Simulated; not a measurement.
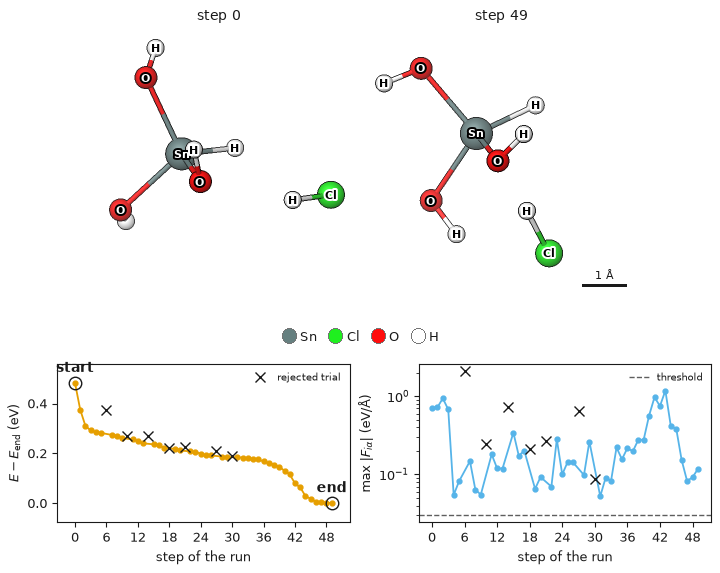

First and last geometry of a relaxation of SnH5O3Cl, with the history of the run. The picture is a ball-and-stick view, seen at a tilt.

The run was meant to prepare an end point of a later path (reaction) calculation, from a guessed geometry; whether the relaxed structure still is that end point isn't judged here.

These are results of an electronic-structure code, RKS PBE-D4/def2-SVP, not measurements.

Input
```yaml
crystal:
  periodic: [false, false, false]
  atoms:
    - { symbol: Sn, position_ang: [0.290819, 0.406378, -0.173914] }
    - { symbol: Cl, position_ang: [-0.20456, -0.161654, 3.361247] }
    - { symbol: O, position_ang: [1.915037, -0.114324, -1.235229] }
    - { symbol: H, position_ang: [1.89382, -1.065921, -1.45544] }
    - { symbol: O, position_ang: [-0.921125, 1.555987, -1.27368] }
    - { symbol: H, position_ang: [-1.781822, 1.113032, -1.41334] }
    - { symbol: H, position_ang: [-0.560073, -0.945263, 0.4801] }
    - { symbol: O, position_ang: [1.138583, 1.737767, 1.020886] }
    - { symbol: H, position_ang: [2.108559, 1.685932, 0.896608] }
    - { symbol: H, position_ang: [0.492761, 0.904968, 2.948963] }
basis:
  gaussian: { orbitals: def2-SVP }
hamiltonian:
  xc: pbe
  dispersion: d4
relax:
  f_tol: 0.03
  max_steps: 50
```

Command:
```bash
dft run input.yaml --threads 4 --pin off --max-ram 5120MiB --backend cpu --events-out ev --progress --plain --runs-dir out
```

> Read the history and describe the run.

The relaxation stopped without meeting its thresholds, so the last structure isn't shown to be converged. It used up its limit of 50 steps. The atom that moves furthest after the best rigid fit is Cl2 (2.01 Å). By element the largest moves are Cl 2.01 Å, H 1.58 Å, O 0.75 Å, Sn 0.58 Å. Some distances before and after: O8–H10 2.197 → 1.411 Å, Sn1–H10 3.169 → 2.596 Å, Sn1–Cl2 3.615 → 3.290 Å, Sn1–O8 1.980 → 2.089 Å. Among the angles between lasting bonds that change: O5–Sn1–H7 111.1° → 124.2°, H7–Sn1–O8 120.6° → 110.8°, O3–Sn1–O8 98.4° → 105.6°. Among other motions, groups turn about Sn1–O3 by about 150°, Sn1–O5 by about 85°, Sn1–O8 by about 65°. The energy falls by 0.482 eV in 42 accepted moves (49 points after the start). The largest force component goes from 0.72 to 0.12 eV/Å. The line search rejected the trial steps at points 6, 10, 14, 18, 21, 27, 30 of the run, counted from 0. Cost: 59 s on 4 threads of Arm Neoverse V1 (shared host), peak memory 0.17 GiB.
